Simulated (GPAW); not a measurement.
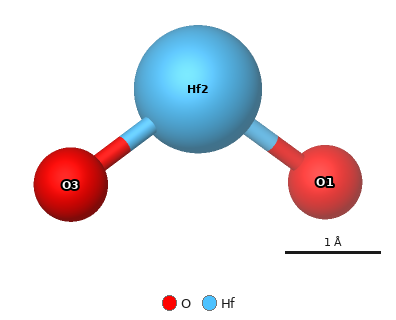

**Figure 1.** The structure (ball-and-stick view, seen at a tilt; atoms are numbered from 1 in the order of the input). Sticks mark near contacts. Bond lengths as drawn: Hf–O 1.78 Å.

Calculation of the molecule and its ions of HfO2 (part 1 of 2)

- system: HfO2, SMILES [O]=[Hf]=[O]
- method: RPBE/dzp, scalar-relativistic datasets (GPAW 26.7.0)

The geometry comes from this level: GFN2-xTB.

**Log**
```
__  _  _
 | _ |_)|_||  |
 |__||  | ||/\| - 26.7.0

units:  Angstrom and eV
cores:  1
OpenMP: False

Versions:
  Python: 3.12.14
  ASE:    3.29.0
  Numpy:  2.5.5
  Scipy:  1.18.1
  Libxc:  7.0.0

        _gpaw.cpython-312-aarch64-linux-gnu.so

Input parameters:
  mode=LCAO(),
  basis={'default': 'dzp'},
  charge=0.0,
  h=0.22,
  maxiter=100,
  occupations=Occupations(name='fermi-dirac', width=0.01, fixmagmom=False),
  symmetry=Symmetry(point_group=False, time_reversal=False),
  xc=XC(name='RPBE')
        .---------------------------.
       /|                           |
      / |                           |
     /  |                           |
    /   |                           |
   /    |                           |
  /     |                           |
 *      |                           |
 |      |             O             |
 |      |                           |
 |      |      O   Hf               |
 |      .---------------------------.
 |     /                           /
 |    /                           /
 |   /                           /
 |  /                           /
 | /                           /
 |/                           /
 *---------------------------*

Atoms  # Å, Bohr magnetons
|   | symbol |        x |        y |        z |    initial magnetic moments |
|---|--------|----------|----------|----------|-----------------------------|
| 0 |      O | 4.500000 | 4.500000 | 4.500000 | ( 0.0000,  0.0000,  0.0000) |
| 1 |     Hf | 6.284125 | 4.500000 | 4.500000 | ( 0.0000,  0.0000,  0.0000) |
| 2 |      O | 6.966354 | 6.148419 | 4.500000 | ( 0.0000,  0.0000,  0.0000) |

Unit cell  # Å
| periodic |         x |         y |        z |   lengths |    angles |
|----------|-----------|-----------|----------|-----------|-----------|
|       no | 11.466354 |  0.000000 | 0.000000 | 11.466354 | 90.000000 |
|       no |  0.000000 | 10.648419 | 0.000000 | 10.648419 | 90.000000 |
|       no |  0.000000 |  0.000000 | 9.000000 |  9.000000 | 90.000000 |

Number of symmetries: 1
Symmetry operations  # r_c * U_cc + t_c -> r_c
|   | kind |            matrix            |
|---|------|------------------------------|
| 0 |  E   |  1, 0, 0,  0, 1, 0,  0, 0, 1 |

BZ-sampling:
  Number of BZ points: 1
  Number of IBZ points: 1

  Monkhorst-Pack size: [1, 1, 1]
  Monkhorst-Pack shift: [0, 0, 0]

K-points  # in reciprocal-cell coordinates
|   |                                coordinates |     weight |
|---|--------------------------------------------|------------|
| 0 | (  0.00000000,   0.00000000,   0.00000000) | 1.00000000 |

basis functions: 55
Spin-components: 1 (collinear spins)
Bands:           19
Projectors:      16
Spin-degeneracy: 2
Datatype:        <class 'float'>

  Storage: CPU
  Wave functions: 8_360 bytes (8_360 per core)

Parallelization:
  kpt:    1
  domain: 1
  band:   1

Density:
  Valence electrons: 24.0
  Components: 1
  Grid points: [52 48 40]
  Charge: 0.0  # |e|

Potential:
  Grid points: [52 48 40]

species:
  O:
    name:    Oxygen
    Z:       8.0
    valence: 6
    core:    2
    charge:  0.0  # [|e|]
    file:    O.RPBE.gz
    compensation charges:
      type: gauss
      rc: 0.21  # [Å]
      lmax: 2
    cutoffs:
      filter: 1.17  # [Å]
      core: 0.83  # [Å]
    projectors
    | kind |    occ | energy [eV] | rcut [Å] |
    |------|--------|-------------|----------|
    |   2s |  2.000 |     -24.041 |    0.688 |
    |   2p |  4.000 |      -8.984 |    0.598 |
    |    s |        |       3.170 |    0.688 |
    |    p |        |      18.228 |    0.598 |
    |    d |        |       0.000 |    0.619 |

    LCAO basis set for O:
      Name: dzp
      File: O.dzp.basis.gz
      Number of radial functions: 5
      Number of spherical harmonics: 13
        l=0, rc=4.3438 Bohr: 2s-sz confined orbital
        l=1, rc=5.3906 Bohr: 2p-sz confined orbital
        l=0, rc=2.2969 Bohr: 2s-dz split-valence wave
        l=1, rc=2.8906 Bohr: 2p-dz split-valence wave
        l=2, rc=5.3906 Bohr: d-type Gaussian polarization
      Number of RI-basis functions 0

  Hf:
    name:    Hafnium
    Z:       72.0
    valence: 12
    core:    60
    charge:  0.0  # [|e|]
    file:    Hf.RPBE.gz
    compensation charges:
      type: gauss
      rc: 0.41  # [Å]
      lmax: 2
    cutoffs:
      filter: 2.36  # [Å]
      core: 4.02  # [Å]
    projectors
    | kind |    occ | energy [eV] | rcut [Å] |
    |------|--------|-------------|----------|
    |   5s |  2.000 |     -66.835 |    1.397 |
    |   6s |  2.000 |      -5.043 |    1.397 |
    |   5p |  6.000 |     -35.601 |    1.307 |
    |   6p |  0.000 |      -1.407 |    1.307 |
    |   5d |  2.000 |      -2.651 |    1.334 |
    |    d |        |      24.560 |    1.334 |

    LCAO basis set for Hf:
      Name: dzp
      File: Hf.dzp.basis.gz
      Number of radial functions: 11
      Number of spherical harmonics: 29
        l=0, rc=3.5625 Bohr: 5s-sz confined orbital
        l=0, rc=9.5469 Bohr: 6s-sz confined orbital
        l=1, rc=4.3125 Bohr: 5p-sz confined orbital
        l=1, rc=13.4375 Bohr: 6p-sz confined orbital
        l=2, rc=8.5000 Bohr: 5d-sz confined orbital
        l=0, rc=2.2656 Bohr: 5s-dz split-valence wave
        l=0, rc=5.7812 Bohr: 6s-dz split-valence wave
        l=1, rc=2.6406 Bohr: 5p-dz split-valence wave
        l=1, rc=8.3281 Bohr: 6p-dz split-valence wave
        l=2, rc=4.9844 Bohr: 5d-dz split-valence wave
        l=1, rc=9.5469 Bohr: p-type Gaussian polarization
      Number of RI-basis functions 0

Reference energy: -413984.881668  # eV

eigensolver:
  <gpaw.new.lcao.eigensolver.LCAOEigensolver object at 0xfd8d70b34290>
density mixing:
  MSR1-Mixer
  Pratt-step length: 0.05
  Maximum mixing coefficient: 0.75
  Old densities: 10
  SVD Regularization: 0.005
  Good broyden scale: 1.0
  Trust region scale: 1.0
  Backstep threshold: 4.0
  History deletion threshold: 6.0
  Fourier metric: weight=20.0, sigma=0.015

occupation numbers:
  Fermi-Dirac:
    width: 0.0100  # eV

FastPoissonSolver using
    Stencil: 6*3+1=19 point O(h^6) finite-difference Laplacian
    FFT axes: []
    FST axes: [np.int64(2), np.int64(1), np.int64(0)]

xc functional:
  name: RPBE with 2 nearest neighbor stencil
interpolation: tri-quintic # 5. degree polynomial

        .---------------------------.
       /|                           |
      / |                           |
     /  |                           |
    /   |                           |
   /    |                           |
  /     |                           |
 *      |                           |
 |      |             O             |
 |      |                           |
 |      |      O   Hf               |
 |      .---------------------------.
 |     /                           /
 |    /                           /
 |   /                           /
 |  /                           /
 | /                           /
 |/                           /
 *---------------------------*

Atoms  # Å, Bohr magnetons
|   | symbol |        x |        y |        z |    initial magnetic moments |
|---|--------|----------|----------|----------|-----------------------------|
| 0 |      O | 4.500000 | 4.500000 | 4.500000 | ( 0.0000,  0.0000,  0.0000) |
| 1 |     Hf | 6.284125 | 4.500000 | 4.500000 | ( 0.0000,  0.0000,  0.0000) |
| 2 |      O | 6.966354 | 6.148419 | 4.500000 | ( 0.0000,  0.0000,  0.0000) |

Unit cell  # Å
| periodic |         x |         y |        z |   lengths |    angles |
|----------|-----------|-----------|----------|-----------|-----------|
|       no | 11.466354 |  0.000000 | 0.000000 | 11.466354 | 90.000000 |
|       no |  0.000000 | 10.648419 | 0.000000 | 10.648419 | 90.000000 |
|       no |  0.000000 |  0.000000 | 9.000000 |  9.000000 | 90.000000 |

Number of symmetries: 1
Symmetry operations  # r_c * U_cc + t_c -> r_c
|   | kind |            matrix            |
|---|------|------------------------------|
| 0 |  E   |  1, 0, 0,  0, 1, 0,  0, 0, 1 |

BZ-sampling:
  Number of BZ points: 1
  Number of IBZ points: 1

  Monkhorst-Pack size: [1, 1, 1]
  Monkhorst-Pack shift: [0, 0, 0]

K-points  # in reciprocal-cell coordinates
|   |                                coordinates |     weight |
|---|--------------------------------------------|------------|
| 0 | (  0.00000000,   0.00000000,   0.00000000) | 1.00000000 |

basis functions: 55
Spin-components: 1 (collinear spins)
Bands:           19
Projectors:      16
Spin-degeneracy: 2
Datatype:        <class 'float'>

  Storage: CPU
  Wave functions: 8_360 bytes (8_360 per core)

Parallelization:
  kpt:    1
  domain: 1
  band:   1

Density:
  Valence electrons: 24.0
  Components: 1
  Grid points: [52 48 40]
  Charge: 0.0  # |e|

Potential:
  Grid points: [52 48 40]

species:
  O:
    name:    Oxygen
    Z:       8.0
    valence: 6
    core:    2
    charge:  0.0  # [|e|]
    file:    O.RPBE.gz
    compensation charges:
      type: gauss
      rc: 0.21  # [Å]
      lmax: 2
    cutoffs:
      filter: 1.17  # [Å]
      core: 0.83  # [Å]
    projectors
    | kind |    occ | energy [eV] | rcut [Å] |
    |------|--------|-------------|----------|
    |   2s |  2.000 |     -24.041 |    0.688 |
    |   2p |  4.000 |      -8.984 |    0.598 |
    |    s |        |       3.170 |    0.688 |
    |    p |        |      18.228 |    0.598 |
    |    d |        |       0.000 |    0.619 |

    LCAO basis set for O:
      Name: dzp
      File: O.dzp.basis.gz
      Number of radial functions: 5
      Number of spherical harmonics: 13
        l=0, rc=4.3438 Bohr: 2s-sz confined orbital
        l=1, rc=5.3906 Bohr: 2p-sz confined orbital
        l=0, rc=2.2969 Bohr: 2s-dz split-valence wave
        l=1, rc=2.8906 Bohr: 2p-dz split-valence wave
        l=2, rc=5.3906 Bohr: d-type Gaussian polarization
      Number of RI-basis functions 0

  Hf:
    name:    Hafnium
    Z:       72.0
    valence: 12
    core:    60
    charge:  0.0  # [|e|]
    file:    Hf.RPBE.gz
    compensation charges:
      type: gauss
      rc: 0.41  # [Å]
      lmax: 2
    cutoffs:
      filter: 2.36  # [Å]
      core: 4.02  # [Å]
    projectors
    | kind |    occ | energy [eV] | rcut [Å] |
    |------|--------|-------------|----------|
    |   5s |  2.000 |     -66.835 |    1.397 |
    |   6s |  2.000 |      -5.043 |    1.397 |
    |   5p |  6.000 |     -35.601 |    1.307 |
    |   6p |  0.000 |      -1.407 |    1.307 |
    |   5d |  2.000 |      -2.651 |    1.334 |
    |    d |        |      24.560 |    1.334 |

    LCAO basis set for Hf:
      Name: dzp
      File: Hf.dzp.basis.gz
      Number of radial functions: 11
      Number of spherical harmonics: 29
        l=0, rc=3.5625 Bohr: 5s-sz confined orbital
        l=0, rc=9.5469 Bohr: 6s-sz confined orbital
        l=1, rc=4.3125 Bohr: 5p-sz confined orbital
        l=1, rc=13.4375 Bohr: 6p-sz confined orbital
        l=2, rc=8.5000 Bohr: 5d-sz confined orbital
        l=0, rc=2.2656 Bohr: 5s-dz split-valence wave
        l=0, rc=5.7812 Bohr: 6s-dz split-valence wave
        l=1, rc=2.6406 Bohr: 5p-dz split-valence wave
        l=1, rc=8.3281 Bohr: 6p-dz split-valence wave
        l=2, rc=4.9844 Bohr: 5d-dz split-valence wave
        l=1, rc=9.5469 Bohr: p-type Gaussian polarization
      Number of RI-basis functions 0

Reference energy: -413984.881668  # eV

eigensolver:
  <gpaw.new.lcao.eigensolver.LCAOEigensolver object at 0xfd8d6e80e0c0>
density mixing:
  MSR1-Mixer
  Pratt-step length: 0.05
  Maximum mixing coefficient: 0.75
  Old densities: 10
  SVD Regularization: 0.005
  Good broyden scale: 1.0
  Trust region scale: 1.0
  Backstep threshold: 4.0
  History deletion threshold: 6.0
  Fourier metric: weight=20.0, sigma=0.015

occupation numbers:
  Fermi-Dirac:
    width: 0.0100  # eV

FastPoissonSolver using
    Stencil: 6*3+1=19 point O(h^6) finite-difference Laplacian
    FFT axes: []
    FST axes: [np.int64(2), np.int64(1), np.int64(0)]

xc functional:
  name: RPBE with 2 nearest neighbor stencil
interpolation: tri-quintic # 5. degree polynomial

Initialization done in: 3.301 s

convergence criteria:
- Maximum [total energy] change in last 3 cyles: 0.0005 eV / valence electron
- Maximum integral of absolute [dens]ity change: 0.0001 electrons / valence electron
- Maximum integral of absolute [eigenst]ate change: 4e-08 eV^2 / valence electron
maximum number of iterations: 100

SCF iterations
|iter     |     time |      energy | eigst |  dens |
|---------|----------|-------------|-------|-------|
|iter:   1| 00:00:03 |  -23.107699 |      c|       |
|iter:   2| 00:00:04 |  -21.197179 |      c| -0.72 |
|iter:   3| 00:00:04 |  -17.505892 |      c| -0.78 |
|iter:   4| 00:00:05 |  -17.149327 |      c| -1.09 |
|iter:   5| 00:00:05 |  -17.094757 |      c| -1.37 |
|iter:   6| 00:00:06 |  -17.029895 |      c| -1.62 |
|iter:   7| 00:00:06 |  -17.024827 |      c| -2.18 |
|iter:   8| 00:00:06 |  -17.024475c|      c| -2.79 |
|iter:   9| 00:00:07 |  -17.024410c|      c| -3.04 |
|iter:  10| 00:00:07 |  -17.024407c|      c| -3.79 |
|iter:  11| 00:00:08 |  -17.024407c|      c| -4.49c|

Converged in 11 steps
SCF loop duration: 4.224 s (0.384 s/step)
Energy contributions relative to reference atoms: (reference = -413984.881668)

Energy contributions:
  Kinetic:          25.751250
  Coulomb:         -24.758510
  Zero:              1.579241
  External:          0.000000
  Xc:              -19.596389
  Entropy:          -0.000000
  Spinorbit:         0.000000
  ----------------------------
  Free energy:     -17.024407
  Extrapolated:    -17.024407

dipole moment: (0.786515, -1.182841, -0.000000)  # |e|*Ang

Fermi level: -4.391
Eigenvalues  # (at kpt = [0.000, 0.000, 0.000])
| band index |      eig [eV] | occ [0-2] |
|------------|---------------|-----------|
|          0 |       -66.097 |     2.000 |
|        ... |               |           |
|          4 |       -20.487 |     2.000 |
|          5 |       -19.987 |     2.000 |
|          6 |        -7.043 |     2.000 |
|          7 |        -6.814 |     2.000 |
|          8 |        -6.771 |     2.000 |
|          9 |        -6.298 |     2.000 |
|         10 |        -6.169 |     2.000 |
|         11 |        -4.978 |     2.000 |
|         12 |        -3.942 |     0.000 |
|         13 |        -2.206 |     0.000 |
|         14 |        -1.935 |     0.000 |
|         15 |         0.069 |     0.000 |
|         16 |         0.347 |     0.000 |
|         17 |         0.501 |     0.000 |
|         18 |         1.568 |     0.000 |

Gap: 1.036 eV
Transition (v -> c):
  (s=0, k=0, n=11, [0.00, 0.00, 0.00]) -> (s=0, k=0, n=12, [0.00, 0.00, 0.00])
No difference between direct/indirect transitions
vacuum-level: 0.000  # V
neutral       -17.02441 eV
  __  _  _
 | _ |_)|_||  |
 |__||  | ||/\| - 26.7.0

units:  Angstrom and eV
cores:  1
OpenMP: False

Versions:
  Python: 3.12.14
  ASE:    3.29.0
  Numpy:  2.5.5
  Scipy:  1.18.1
  Libxc:  7.0.0

        _gpaw.cpython-312-aarch64-linux-gnu.so
```

The GPAW run behind this (3 atoms in its input) needed 22 s of wall time on one thread of Arm Neoverse N1. The host was shared with other jobs, which can slow a run.
